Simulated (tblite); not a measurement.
# Energy and gradient calculation of CClFNSi (charge +1)

CClFNSi, charge +1, computed with GFN2-xTB, U-SCC (tblite 0.8.0).

The geometry is that of the parent species in another charge or spin state. The geometry comes from this level: GFN2-xTB.

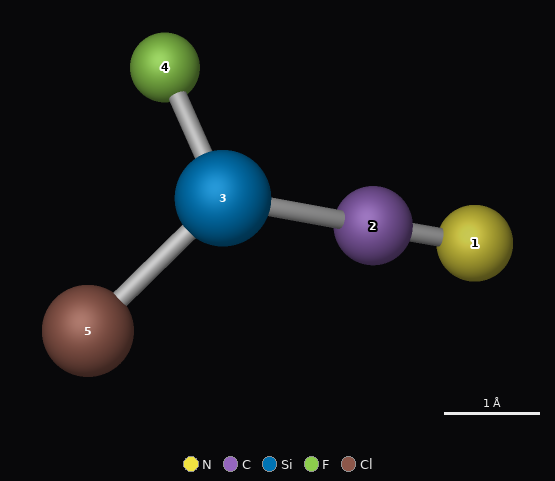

The structure (ball-and-stick view, seen at a tilt; atoms are numbered from 1 in the order of the input). Bond lengths as drawn: Cl–Si 2.00 Å, C–N 1.15 Å, C–Si 1.84 Å and F–Si 1.61 Å.

### Input file (script.py)
```python
import json
import numpy as np
from ase.io import read
from tblite.ase import TBLite
from ase.units import kJ, mol as mol_
from ase.units import Debye

system = read("input.xyz")
start = system.get_positions()

system.calc = TBLite(
    method="GFN2-xTB",
    charge=1,
    accuracy=0.1,
    spin_polarization=1.0,
    verbosity=0,
)
print(f"Potential energy: {system.get_potential_energy() / (kJ / mol_):.6f} kJ/mol")
print(f"Dipole: {np.linalg.norm(system.get_dipole_moment()) / Debye:.4f} D")
print("Charges:", np.round(system.get_charges(), 4))
print("Forces (eV/angstrom):")
for a, F in zip(system, system.get_forces()):
    print(f"{a.symbol:<2} {F[0]:11.6f} {F[1]:11.6f} {F[2]:11.6f}")
json.dump(dict(energy=system.get_potential_energy(), forces=system.get_forces().tolist(), dipole=system.get_dipole_moment().tolist(), charges=system.get_charges().tolist(),
               symbols=system.get_chemical_symbols(), start=start.tolist(), final=system.positions.tolist()), open("results.json", "w"))
```

### File input.xyz
```
5

N      1.381110    -1.165800     1.488250
C      0.709850    -0.626770     0.727120
Si    -0.138780     0.148460    -0.714030
F     -1.619500    -0.491490    -0.767510
Cl    -0.332690     2.135600    -0.733820
```

Run on 1 thread of Intel Xeon @ 2.70GHz, 189 GiB of memory available, shared host.

Run as:
```bash
python script.py
```

### What the program printed
```
Potential energy: -40928.403018 kJ/mol
Dipole: 5.4686 D
Charges: [ 0.0582  0.1024  0.7101 -0.0809  0.2102]
Forces (eV/angstrom):
N    -0.780396    0.570225   -0.254773
C     1.538274   -1.282169   -0.061000
Si   -2.639657    2.046982    1.445656
F     1.360906    0.031247   -0.493502
Cl    0.520873   -1.366285   -0.636380
```

### Results in brief

- outcome: converged
- total energy: −15.588805 hartree
- largest force: 3.640 eV/Å
- wall time: 1 s
- peak memory: 0.088 GiB
